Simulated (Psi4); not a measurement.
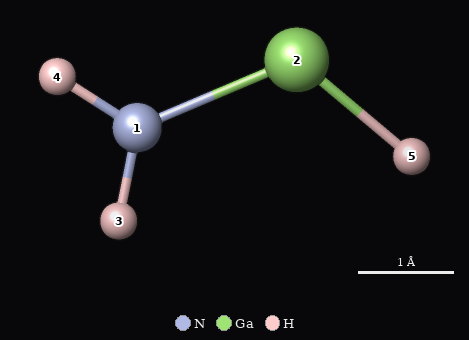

Figure 1. The structure (ball-and-stick view, seen on its broad side; atoms are numbered from 1 in the order of the input). Sticks mark near contacts. Bond lengths as drawn: Ga–H 1.59 Å, Ga–N 1.83 Å and H–N 1.01 Å.

**Property calculation of GaNH$_{3}$**

The run: property calculation of GaNH$_{3}$, multiplicity 2. Method and program: TPSS/cc-pVTZ, UKS (Psi4 1.11).

The geometry comes from this level: PBE0-D4/def2-TZVP.

Input (run.py)
```python
import psi4

psi4.set_memory(1600000000)
psi4.set_num_threads(1)
psi4.core.set_output_file('gah3n.out', False)

mol = psi4.geometry("""
0 2
N     -0.211900    -0.684000     0.064700
Ga     0.815500     0.782900     0.417000
H     -0.946800    -0.701300    -0.625100
H     -0.115200    -1.569300     0.532000
H      0.508200     2.097900    -0.430100
symmetry c1
""")

psi4.set_options({
    'basis': 'cc-pVTZ',
    'reference': 'uks',
    'puream': True,
    'scf_type': 'pk',
    'dft_radial_points': 99,
    'dft_spherical_points': 590,
    'maxiter': 100,
})

e_tot, wfn = psi4.energy('tpss', return_wfn=True)
psi4.oeprop(wfn, 'DIPOLE', 'QUADRUPOLE', 'MULLIKEN_CHARGES', 'LOWDIN_CHARGES')
print(f'tpss energy: {e_tot:.10f} Eh')
for k, v in sorted(psi4.core.scalar_variables().items()):
    print(f'{k:45s} {v:18.10f}')
```

Machine: 1 thread of Intel Xeon @ 2.50GHz (Skylake/Cascade Lake), 12 GiB of memory available, shared host.

Launch command:
```bash
python run.py
```

Output
```
=> Loading Basis Set <=

    Name: CC-PVTZ
    Role: ORBITAL
    Keyword: BASIS

         ---------------------------------------------------------
                                   SCF
                              UKS Reference
                        1 Threads,   1525 MiB Core
         ---------------------------------------------------------

  ==> Geometry <==

    Molecular point group: c1
    Full point group: C1

    Geometry (in Angstrom), charge = 0, multiplicity = 2:

       Center              X                  Y                   Z               Mass
    ------------   -----------------  -----------------  -----------------  -----------------
         N           -0.824839142287    -1.198352364469    -0.274101045273    14.003074004430
         GA           0.202560857713     0.268547635531     0.078198954727    68.925573500000
         H           -1.559739142287    -1.215652364469    -0.963901045273     1.007825032230
         H           -0.728139142287    -2.083652364469     0.193198954727     1.007825032230
         H           -0.104739142287     1.583547635531    -0.768901045273     1.007825032230

  Running in c1 symmetry.

  Rotational constants: A =      5.00857  B =      0.34756  C =      0.32501 [cm^-1]
  Rotational constants: A = 150153.08461  B =  10419.73451  C =   9743.58766 [MHz]
  Nuclear repulsion =   95.419926874908640

  Charge       = 0
  Multiplicity = 2
  Electrons    = 41
  Nalpha       = 21
  Nbeta        = 20

  ==> Algorithm <==

  SCF Algorithm Type is PK.
  DIIS enabled.
  MOM disabled.
  Fractional occupation disabled.
  Guess Type is SAD.
  Energy threshold   = 1.00e-06
  Density threshold  = 1.00e-06
  Integral threshold = 1.00e-12

  ==> Primary Basis <==

  Basis Set: CC-PVTZ
    Blend: CC-PVTZ
    Number of shells: 43
    Number of basis functions: 115
    Number of Cartesian functions: 129
    Spherical Harmonics?: true
    Max angular momentum: 3

  ==> DFT Potential <==

   => LibXC <=

    Version 7.1.2

   => Composite Functional: TPSS <=

    TPSS Meta-GGA XC Functional

    Deriv               =              1
    GGA                 =           TRUE
    Meta                =           TRUE

    Exchange Hybrid     =          FALSE
    MP2 Hybrid          =          FALSE

   => Exchange Functionals <=

    1.0000   XC_MGGA_X_TPSS

   => Correlation Functionals <=

    1.0000   XC_MGGA_C_TPSS

   => LibXC Density Thresholds  <==

    XC_MGGA_C_TPSS:  1.00E-15
    XC_MGGA_X_TPSS:  1.00E-15

   => Molecular Quadrature <=

    Radial Scheme          =       TREUTLER
    Pruning Scheme         =           NONE
    Nuclear Scheme         =       TREUTLER

    Blocking Scheme        =         OCTREE
    BS radius alpha        =              1
    Pruning alpha          =              1
    Radial Points          =             99
    Spherical Points       =            590
    Total Points           =         279912
    Total Blocks           =           2070
    Max Points             =            256
    Max Functions          =            115
    Weights Tolerance      =       1.00E-15

  ==> Integral Setup <==

  Using in-core PK algorithm.
   Calculation information:
      Number of atoms:                   5
      Number of AO shells:              43
      Number of primitives:            169
      Number of atomic orbitals:       129
      Number of basis functions:       115

      Integral cutoff                 1.00e-12
      Number of threads:                 1

  Performing in-core PK
  Using 44495570 doubles for integral storage.
  We computed 437457 shell quartets total.
  Whereas there are 447931 unique shell quartets.

  ==> DiskJK: Disk-Based J/K Matrices <==

    J tasked:                  Yes
    K tasked:                   No
    wK tasked:                  No
    Memory [MiB]:             1029
    Schwarz Cutoff:          1E-12

  Cached 5.6% of DFT collocation blocks in 0.115 [GiB].

  Minimum eigenvalue in the overlap matrix is 1.5960189748E-03.
  Reciprocal condition number of the overlap matrix is 2.6773274812E-04.
    Using symmetric orthogonalization.

  ==> Pre-Iterations <==

  SCF Guess: Superposition of Atomic Densities via on-the-fly atomic UHF (no occupation information).

   -------------------------
    Irrep   Nso     Nmo
   -------------------------
     A        115     115
   -------------------------
    Total     115     115
   -------------------------

  ==> Iterations <==

                        Total Energy        Delta E     RMS |[F,P]|

   @UKS iter SAD: -1978.03839563967449   -1.97804e+03   0.00000e+00
   @UKS iter   1: -1979.93798370006812   -1.89959e+00   1.85057e-02 DIIS/ADIIS
   @UKS iter   2: -1939.30175117834142    4.06362e+01   9.09601e-02 DIIS/ADIIS
   @UKS iter   3: -1979.36243682206009   -4.00607e+01   2.24494e-02 DIIS/ADIIS
   @UKS iter   4: -1981.20221798557168   -1.83978e+00   6.23592e-03 DIIS/ADIIS
   @UKS iter   5: -1981.40394603259551   -2.01728e-01   2.54773e-03 DIIS/ADIIS
   @UKS iter   6: -1981.43718394102484   -3.32379e-02   4.70704e-04 DIIS/ADIIS
   @UKS iter   7: -1981.43951751012537   -2.33357e-03   7.40991e-05 DIIS
   @UKS iter   8: -1981.43954029058341   -2.27805e-05   2.34945e-05 DIIS
   @UKS iter   9: -1981.43954497445225   -4.68387e-06   4.00605e-06 DIIS
   @UKS iter  10: -1981.43954510396452   -1.29512e-07   1.37510e-06 DIIS
   @UKS iter  11: -1981.43954512876871   -2.48042e-08   4.14278e-07 DIIS
  Energy and wave function converged.

  ==> Post-Iterations <==

   Electrons on quadrature grid:
      Nalpha   =   20.9999999886 ; deviation = -1.142e-08
      Nbeta    =   20.0000000064 ; deviation = 6.406e-09
      Ntotal   =   40.9999999950 ; deviation = -5.015e-09

   @Spin Contamination Metric:   4.127750118E-03
   @S^2 Expected:                7.500000000E-01
   @S^2 Observed:                7.541277501E-01
   @S   Expected:                5.000000000E-01
   @S   Observed:                5.000000000E-01

    Orbital Energies [Eh]
    ---------------------

    Alpha Occupied:

       1A   -371.572115     2A    -45.457945     3A    -40.227464
       4A    -40.225536     5A    -40.223673     6A    -14.082441
       7A     -5.316985     8A     -3.620593     9A     -3.614668
      10A     -3.610168    11A     -0.783674    12A     -0.726346
      13A     -0.725004    14A     -0.721810    15A     -0.720376
      16A     -0.710192    17A     -0.437503    18A     -0.412820
      19A     -0.306752    20A     -0.223694    21A     -0.173500

    Alpha Virtual:

      22A     -0.058161    23A      0.006283    24A      0.057990
      25A      0.070722    26A      0.089875    27A      0.097916
      28A      0.169624    29A      0.170779    30A      0.176287
      31A      0.182277    32A      0.214226    33A      0.238316
      34A      0.281728    35A      0.363376    36A      0.374605
      37A      0.443225    38A      0.446643    39A      0.519175
      40A      0.526307    41A      0.581606    42A      0.590560
      43A      0.643108    44A      0.707394    45A      0.778347
      46A      0.793340    47A      0.844727    48A      0.855881
      49A      0.886847    50A      0.889687    51A      0.919471
      52A      0.931200    53A      0.946165    54A      0.968134
      55A      1.052955    56A      1.061908    57A      1.120905
      58A      1.158284    59A      1.184905    60A      1.215969
      61A      1.318556    62A      1.378334    63A      1.394075
      64A      1.461205    65A      1.551129    66A      1.637974
      67A      1.695566    68A      1.708916    69A      1.803281
      70A      1.907822    71A      1.988089    72A      2.329873
      73A      2.512683    74A      2.746983    75A      2.825359
      76A      2.888454    77A      3.113361    78A      3.147027
      79A      3.237944    80A      3.242327    81A      3.310757
      82A      3.324058    83A      3.426719    84A      3.500854
      85A      3.516544    86A      3.560019    87A      3.570876
      88A      3.646864    89A      3.720747    90A      3.845535
      91A      3.860807    92A      3.890776    93A      3.925993
      94A      3.944287    95A      3.983812    96A      4.052456
      97A      4.116270    98A      4.169359    99A      4.198283
     100A      4.339330   101A      4.362788   102A      4.555131
     103A      4.556275   104A      4.670101   105A      4.753438
     106A      4.948385   107A      5.369648   108A      5.608237
     109A      5.650342   110A      5.681316   111A      5.758290
     112A      5.924895   113A      6.120612   114A      6.904979
     115A     11.744787

    Beta Occupied:

       1A   -371.571276     2A    -45.457930     3A    -40.227448
       4A    -40.224857     5A    -40.223302     6A    -14.081570
       7A     -5.316117     8A     -3.619463     9A     -3.612812
      10A     -3.609889    11A     -0.781899    12A     -0.722753
      13A     -0.720841    14A     -0.720025    15A     -0.716557
      16A     -0.707400    17A     -0.435464    18A     -0.397969
      19A     -0.288831    20A     -0.222890

    Beta Virtual:

      21A     -0.116680    22A     -0.038515    23A      0.013198
      24A      0.074315    25A      0.079290    26A      0.098657
      27A      0.104429    28A      0.183759    29A      0.187880
      30A      0.193769    31A      0.198207    32A      0.233972
      33A      0.248911    34A      0.294282    35A      0.373385
      36A      0.388681    37A      0.450724    38A      0.457795
      39A      0.519897    40A      0.533097    41A      0.589366
      42A      0.597374    43A      0.645671    44A      0.726238
      45A      0.793728    46A      0.800176    47A      0.869315
      48A      0.872516    49A      0.909503    50A      0.920161
      51A      0.943612    52A      0.957025    53A      0.961806
      54A      0.992142    55A      1.059733    56A      1.073156
      57A      1.140492    58A      1.174663    59A      1.197986
      60A      1.231339    61A      1.329102    62A      1.385456
      63A      1.404740    64A      1.466059    65A      1.555847
      66A      1.651064    67A      1.698657    68A      1.721731
      69A      1.808670    70A      1.917273    71A      2.004356
      72A      2.334723    73A      2.521364    74A      2.767227
      75A      2.843448    76A      2.888891    77A      3.115982
      78A      3.148906    79A      3.240286    80A      3.244432
      81A      3.329137    82A      3.347011    83A      3.435465
      84A      3.503045    85A      3.529537    86A      3.579305
      87A      3.605641    88A      3.671038    89A      3.722324
      90A      3.862516    91A      3.889738    92A      3.894226
      93A      3.928000    94A      3.946330    95A      3.998138
      96A      4.063326    97A      4.120886    98A      4.172550
      99A      4.200675   100A      4.341597   101A      4.365583
     102A      4.557359   103A      4.570593   104A      4.672286
     105A      4.755920   106A      4.951551   107A      5.372333
     108A      5.610518   109A      5.652861   110A      5.683742
     111A      5.759794   112A      5.926797   113A      6.123457
     114A      6.907689   115A     11.745808

    Final Occupation by Irrep:
              A
    DOCC [    20 ]
    SOCC [     1 ]
    NA   [    21 ]
    NB   [    20 ]

  @UKS Final Energy: -1981.43954512876871

   => Energetics <=

    Nuclear Repulsion Energy =             95.4199268749086400
    One-Electron Energy =               -2949.8427146325893773
    Two-Electron Energy =                 956.0310059637304221
    DFT Exchange-Correlation Energy =     -83.0477633348182849
    Empirical Dispersion Energy =           0.0000000000000000
    VV10 Nonlocal Energy =                  0.0000000000000000
    Total Energy =                      -1981.4395451287687138

  UHF NO Occupations:
  HONO-2 :   19  A 1.9991507
  HONO-1 :   20  A 1.9990695
  HONO-0 :   21  A 1.0000000
  LUNO+0 :   22  A 0.0009305
  LUNO+1 :   23  A 0.0008493
  LUNO+2 :   24  A 0.0001629
  LUNO+3 :   25  A 0.0000482

Computation Completed

Properties will be evaluated at   0.000000,   0.000000,   0.000000 [a0]

Properties computed using the SCF density matrix

 Multipole Moments:

 ------------------------------------------------------------------------------------
     Multipole            Electronic (a.u.)      Nuclear  (a.u.)        Total (a.u.)
 ------------------------------------------------------------------------------------

 L = 1.  Multiply by 2.5417464519 to convert [e a0] to [Debye]
 Dipole X            :          3.3480597           -3.5661113           -0.2180516
 Dipole Y            :          2.9558604           -3.3622894           -0.4064290
 Dipole Z            :          1.9195250           -1.9542468           -0.0347218
 Magnitude           :                                                    0.4625329

 ------------------------------------------------------------------------------------

	total time  =        116 seconds =       1.93 minutes

Properties will be evaluated at   0.000000,   0.000000,   0.000000 [a0]
OEProp: No title given, name of density matrix used for the following properties is 'SCF alpha density'

 Multipole Moments:

 ------------------------------------------------------------------------------------
     Multipole            Electronic (a.u.)      Nuclear  (a.u.)        Total (a.u.)
 ------------------------------------------------------------------------------------

 L = 1.  Multiply by 2.5417464519 to convert [e a0] to [Debye]
 Dipole X            :          3.3480597           -3.5661113           -0.2180516
 Dipole Y            :          2.9558604           -3.3622894           -0.4064290
 Dipole Z            :          1.9195250           -1.9542468           -0.0347218
 Magnitude           :                                                    0.4625329

 L = 2.  Multiply by 1.3450342976 to convert [e a0^2] to [Debye ang]
 Quadrupole XX       :        -49.3364890           32.1696458          -17.1668432
 Quadrupole XY       :        -41.6226219           42.3274028            0.7047809
 Quadrupole XZ       :        -12.2722024           12.5592881            0.2870857
 Quadrupole YY       :        -90.6288490           73.6176175          -17.0112315
 Quadrupole YZ       :         -8.5957897            8.9344814            0.3386917
 Quadrupole ZZ       :        -25.7696939            8.1174836          -17.6522102
 Traceless XX        :          5.9085216           -5.7986032            0.1099184
 Traceless YY        :        -35.3838384           35.6493685            0.2655301
 Traceless ZZ        :         29.4753168          -29.8507653           -0.3754486

 ------------------------------------------------------------------------------------
  Mulliken Charges: (a.u.)
   Center  Symbol    Alpha    Beta     Spin     Total
       1     N     3.62314  3.61529  0.00784 -0.23843
       2    GA    15.89161 15.10786  0.78376  0.00053
       3     H     0.44846  0.42383  0.02463  0.12771
       4     H     0.43088  0.43282 -0.00194  0.13630
       5     H     0.60592  0.42021  0.18571 -0.02612

   Total alpha = 21.00000, Total beta = 20.00000, Total charge =  0.00000

  Lowdin Charges: (a.u.)
   Center  Symbol    Alpha    Beta     Spin     Total
       1     N     3.38643  3.35648  0.02995  0.25709
       2    GA    15.87008 15.03126  0.83883  0.09866
       3     H     0.56290  0.54437  0.01853 -0.10727
       4     H     0.55530  0.55370  0.00160 -0.10900
       5     H     0.62528  0.51420  0.11109 -0.13948

  Total alpha = 21.00000, Total beta = 20.00000, Total charge =  0.00000
```

Standard output
```
tpss energy: -1981.4395451288 Eh
CURRENT ENERGY                                  -1981.4395451288
CURRENT REFERENCE ENERGY                        -1981.4395451288
DD SOLVATION ENERGY                                 0.0000000000
DFT FUNCTIONAL TOTAL ENERGY                     -1981.4395451288
DFT TOTAL ENERGY                                -1981.4395451288
DFT VV10 ENERGY                                     0.0000000000
DFT XC ENERGY                                     -83.0477633348
GRID ELECTRONS ALPHA                               20.9999999886
GRID ELECTRONS BETA                                20.0000000064
GRID ELECTRONS TOTAL                               40.9999999950
NUCLEAR REPULSION ENERGY                           95.4199268749
ONE-ELECTRON ENERGY                             -2949.8427146326
PCM POLARIZATION ENERGY                             0.0000000000
PE ENERGY                                           0.0000000000
SCF ITERATION ENERGY                            -1981.4395451288
SCF ITERATIONS                                     11.0000000000
SCF TOTAL ENERGY                                -1981.4395451288
TWO-ELECTRON ENERGY                               956.0310059637
XC GRID RADIAL POINTS                              99.0000000000
XC GRID SPHERICAL POINTS                          590.0000000000
XC GRID TOTAL POINTS                           279912.0000000000
```

Key numbers

| quantity | value |
| --- | --- |
| outcome | converged |
| total energy | −1981.439545 hartree |
| basis functions | 115 |
| ⟨S²⟩ | 0.754 |
| dipole moment | 1.18 D |
| wall time | 2 min |
| peak memory | 1.5 GiB |
